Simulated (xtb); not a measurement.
**A workflow on triplet GeSiH5OF**

Wanted: a structure relaxation (triplet GeSiH5OF, GFN2-xTB), then vibrational wavenumbers (triplet GeSiH5OF, GFN2-xTB) of FGeH5OSi. 

Program for the calculation: xtb 6.7.1.

3 further runs of the same task are left out: 3 set aside as unsound or not needed.

### 1 Starting point

GeSiH5OF has 9 atoms, charge 0, and is taken as a triplet. SMILES of the parent species: `O[SiH2][GeH2][F]`. The shape comes from a force field and isn't a relaxed structure. This is one conformer, not always the lowest. That shape belongs to the parent species and isn't relaxed for this state. The run starts from this shape.

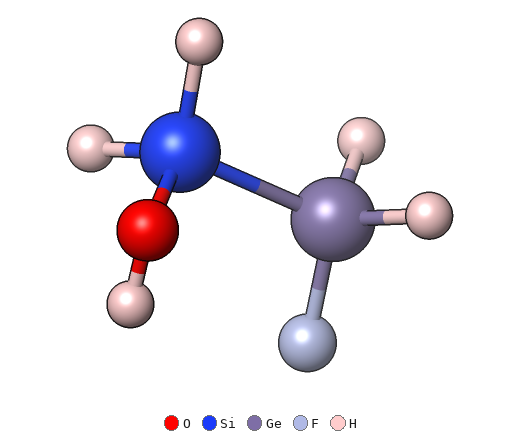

Viewed from a chosen angle; oxygen red, silicon blue, germanium purple, fluorine light blue, hydrogen pink.

### 2 A structure relaxation at GFN2-xTB (ALPB ethanol) (run 1)

start.xyz

```xyz
9
FGeH5OSi
O     -0.705500     1.706500    -0.836500
Si     0.573900     0.786800    -0.352400
Ge    -0.229600    -1.088000     0.739800
F     -1.150600    -2.007500    -0.328900
H     -1.253300     1.169200    -1.497400
H      1.434300     1.585500     0.552200
H      1.382100     0.381000    -1.526200
H      1.045400    -1.941800     1.192000
H     -1.008100    -0.637900     2.040400
```

The run is started by

```
$ xtb start.xyz -u 2 --opt vtight --gfn2 --alpb ethanol > xtb.out
```

Standard output:

```text
* xtb version 6.7.1
[...]
      * Solvation model:               ALPB
        Solvent                        ethanol
[...]
        Solvent mass                       4.6070E+01 g/mol
[...]
          :  # basis functions                  33          :
[...]
          :  # electrons                        26          :
[...]
          :  Hamiltonian                  GFN2-xTB          :
[...]
          :  net charge                          0          :
          :  unpaired electrons                  2          :
[...]
   *** convergence criteria satisfied after 15 iterations ***
[...]
   *** GEOMETRY OPTIMIZATION CONVERGED AFTER 29 ITERATIONS ***
[...]
   *** convergence criteria satisfied after 3 iterations ***
[...]
         ::                     SUMMARY                     ::
         :::::::::::::::::::::::::::::::::::::::::::::::::::::
         :: total energy             -15.015628498277 Eh    ::
         :: total w/o Gsasa/hb       -15.006949821608 Eh    ::
         :: gradient norm              0.000184479572 Eh/a0 ::
         :: HOMO-LUMO gap              3.390185063013 eV    ::
         ::.................................................::
         :: SCC energy               -15.070080204364 Eh    ::
         :: -> isotropic ES            0.058684491718 Eh    ::
         :: -> anisotropic ES          0.000494108958 Eh    ::
         :: -> anisotropic XC         -0.000657993247 Eh    ::
         :: -> dispersion             -0.005933013783 Eh    ::
         :: -> Gsolv                  -0.020912499860 Eh    ::
         ::    -> Gelec               -0.012233823190 Eh    ::
         ::    -> Gsasa               -0.006212216963 Eh    ::
         ::    -> Ghb                 -0.005877723341 Eh    ::
         ::    -> Gshift               0.003411263635 Eh    ::
[...]
        14        1.0000           -0.3296630              -8.9706 (HOMO)
        15                         -0.2050760              -5.5804 (LUMO)
[...]
     #   Z          covCN         q      C6AA      α(0)
     1   8 O        1.576    -0.445    21.785     6.298
     2  14 Si       3.377     0.510   108.854    20.661
     3  32 Ge       2.594     0.280   215.586    28.707
     4   9 F        0.654    -0.445    14.133     4.437
     5   1 H        0.806     0.398     0.489     1.098
     6   1 H        0.920    -0.007     3.183     2.790
     7   1 H        0.919    -0.000     3.063     2.737
     8   1 H        0.847    -0.139     7.194     4.204
     9   1 H        0.326    -0.152    17.550     7.571
[...]
molecular dipole:
                 x           y           z       tot (Debye)
 q only:        0.394       1.953      -0.548
   full:        0.177       1.484      -0.350       3.903
molecular quadrupole (traceless):
[...]
          | TOTAL ENERGY              -15.015628498277 Eh   |
          | GRADIENT NORM               0.000184479572 Eh/α |
          | HOMO-LUMO GAP               3.390185063013 eV   |
           -------------------------------------------------
[...]
```

Standard error:

```text
normal termination of xtb
```

It also wrote xtbopt.xyz:

```text
9
 energy: -15.015628498277 gnorm: 0.000184479572 xtb: 6.7.1
O           -0.68327395854753        1.59478736526997       -0.84750224762228
Si           0.53583119927380        0.66798744462233       -0.36746085107826
Ge          -0.54995856794194       -1.30934511126027        0.96403557156822
F           -0.82219630548884       -2.10111545844348       -0.86908660476519
H           -1.32342382256062        1.44609164887485       -1.54717126488689
H            1.23012461482760        1.49166990853230        0.61163851718029
H            1.31661126085170        0.10259232281231       -1.46625401017040
H            0.97272948058373       -1.96246151619073        1.11513646201494
H           -0.58784390099787        0.02359339578279        2.38966442775965
```

It took 0.15 s on 1 thread of Intel Xeon Platinum 8488C (Sapphire Rapids), shared host.

Step by step:

```csv
step,energy from the first frame kept (eV)
0,0.0000
2,-1.6673
4,-2.0924
6,-2.3524
8,-2.5010
10,-2.6810
12,-2.7550
14,-2.7829
16,-2.7902
18,-2.7963
20,-2.8000
22,-2.8006
24,-2.8009
26,-2.8009
28,-2.8010
```

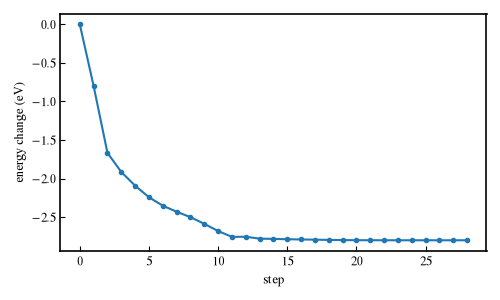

Energy along the run.

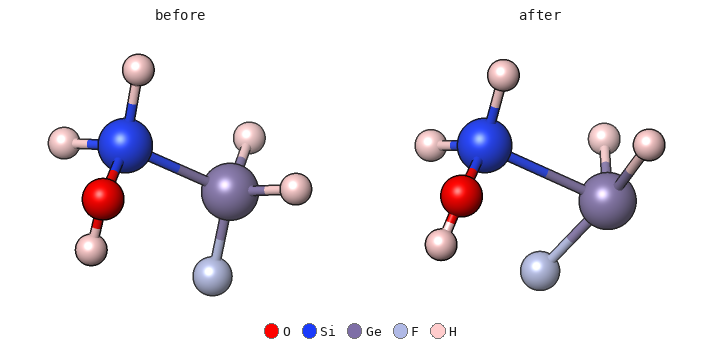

Before and after, at one scale.

After the run. Bond lengths: O1–Si2 1.605 Å, Si2–Ge3 2.619 Å, Ge3–F4 2.015 Å, O1–H5 0.960 Å, Si2–H6 1.456 Å, Si2–H7 1.462 Å, Ge3–H8 1.664 Å. Angles: O1–Si2–Ge3 105.8°, Si2–Ge3–F4 83.7°, O1–Si2–H6 103.7°, O1–Si2–H7 113.8°, Ge3–Si2–H6 106.4°, Ge3–Si2–H7 108.2°, Si2–O1–H5 129.4°, Si2–Ge3–H8 87.9°, F4–Ge3–H8 93.0°, H6–Si2–H7 118.0°. A long bond or contact: Ge3–H9 1.952 Å.

### 3 Multiplicity 3: vibrational wavenumbers at GFN2-xTB (ALPB ethanol) (run 2)

xtb.inp

```
$chrg 0
$spin 2
$end
```

input.xyz

```xyz
9
start
O     -0.683274     1.594787    -0.847502
Si     0.535831     0.667987    -0.367461
Ge    -0.549959    -1.309345     0.964036
F     -0.822196    -2.101115    -0.869087
H     -1.323424     1.446092    -1.547171
H      1.230125     1.491670     0.611639
H      1.316611     0.102592    -1.466254
H      0.972729    -1.962462     1.115136
H     -0.587844     0.023593     2.389664
```

The run is started by

```
$ xtb input.xyz --input xtb.inp --hess --gfn 2 --alpb ethanol > run.log
```

Standard output (excerpt; [...] marks lines left out):

```text
* xtb version 6.7.1
[...]
      * Solvation model:               ALPB
        Solvent                        ethanol
[...]
        Solvent mass                       4.6070E+01 g/mol
[...]
          :  # basis functions                  33          :
[...]
          :  # electrons                        26          :
[...]
          :  Hamiltonian                  GFN2-xTB          :
[...]
          :  net charge                          0          :
          :  unpaired electrons                  2          :
[...]
   *** convergence criteria satisfied after 14 iterations ***
[...]
         ::                     SUMMARY                     ::
         :::::::::::::::::::::::::::::::::::::::::::::::::::::
         :: total energy             -15.015628497894 Eh    ::
         :: total w/o Gsasa/hb       -15.006949819346 Eh    ::
         :: gradient norm              0.000184855940 Eh/a0 ::
         :: HOMO-LUMO gap              3.390144879789 eV    ::
         ::.................................................::
         :: SCC energy               -15.070080167155 Eh    ::
         :: -> isotropic ES            0.058680993472 Eh    ::
         :: -> anisotropic ES          0.000494105113 Eh    ::
         :: -> anisotropic XC         -0.000657913181 Eh    ::
         :: -> dispersion             -0.005933017149 Eh    ::
         :: -> Gsolv                  -0.020912637500 Eh    ::
         ::    -> Gelec               -0.012233958952 Eh    ::
         ::    -> Gsasa               -0.006212217897 Eh    ::
         ::    -> Ghb                 -0.005877724286 Eh    ::
         ::    -> Gshift               0.003411263635 Eh    ::
[...]
        14        1.0000           -0.3296627              -8.9706 (HOMO)
        15                         -0.2050764              -5.5804 (LUMO)
[...]
molecular dipole:
                 x           y           z       tot (Debye)
 q only:        0.394       1.953      -0.548
   full:        0.177       1.484      -0.350       3.903
molecular quadrupole (traceless):
[...]
          | TOTAL ENERGY              -15.015628498148 Eh   |
          | TOTAL ENTHALPY            -14.968231676757 Eh   |
          | TOTAL FREE ENERGY         -15.011858941278 Eh   |
          | GRADIENT NORM               0.000184518678 Eh/α |
[...]
```

Standard error:

```text
normal termination of xtb
```

It also wrote vibspectrum:

```text
$vibrational spectrum
#  mode     symmetry     wave number   IR intensity    selection rules
#                         cm**(-1)      (km*mol⁻¹)        IR
     1                      -0.00         0.00000          -
     2                      -0.00         0.00000          -
     3                      -0.00         0.00000          -
     4                       0.00         0.00000          -
     5                       0.00         0.00000          -
     6                       0.00         0.00000          -
     7        a             36.67         7.25915         YES
     8        a            100.20         1.12806         YES
     9        a            119.78        18.39858         YES
    10        a            192.95         3.20879         YES
    11        a            241.61       134.49754         YES
    12        a            244.58       101.30081         YES
    13        a            266.72       154.80046         YES
    14        a            339.97        23.26931         YES
    15        a            369.55        32.67162         YES
    16        a            506.58       305.68291         YES
    17        a            532.56        35.23817         YES
    18        a            552.79       123.01278         YES
    19        a            639.68       206.38270         YES
    20        a            647.50       344.94080         YES
    21        a            690.68        90.23540         YES
    22        a            848.94       413.35636         YES
    23        a            945.50       152.78210         YES
    24        a           1083.09      1568.00090         YES
    25        a           2241.22       142.41567         YES
    26        a           2297.00       185.37185         YES
    27        a           3539.72       259.79526         YES
$end
```

Wall time 0.24 s (1 thread of Intel Xeon Platinum 8488C (Sapphire Rapids), shared host).

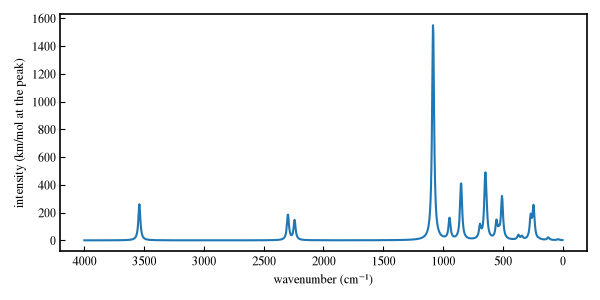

Harmonic infrared spectrum, unscaled, lines broadened by 10 cm⁻¹.

### 4 What came out

| quantity | value |
| --- | --- |
| run 1, GFN2-xTB: total energy at the end | -15.01563 Eh |
| run 1, GFN2-xTB: dipole moment | 3.90 D |
| run 1, GFN2-xTB: HOMO energy (partly filled) | -8.97 eV |
| run 1, GFN2-xTB: LUMO energy | -5.58 eV |
| run 1, GFN2-xTB: dispersion energy | -15.58 kJ/mol |
| run 1, GFN2-xTB: solvent term in the energy | -54.9 kJ/mol |
| run 1, GFN2-xTB: mean polarisability (D4 model) | 78.5 bohr³ |
| multiplicity 3: total energy | -15.01563 Eh |
| multiplicity 3: dipole moment | 3.90 D |
| multiplicity 3: HOMO energy (partly filled) | -8.97 eV |
| multiplicity 3: LUMO energy | -5.58 eV |
| multiplicity 3: dispersion energy | -15.58 kJ/mol |
| multiplicity 3: solvent term in the energy | -54.9 kJ/mol |
| multiplicity 3: mean polarisability (D4 model) | 78.5 bohr³ |
| multiplicity 3: lowest harmonic wavenumber | 37 cm⁻¹ |
| multiplicity 3: highest harmonic wavenumber | 3540 cm⁻¹ |
| multiplicity 3: zero-point energy | 98.3 kJ/mol |

The optimisation (run 1, GFN2-xTB) took 29 steps and changed the energy by -2.801 eV. All 21 modes (multiplicity 3) are real, so the shape is a minimum at this level.
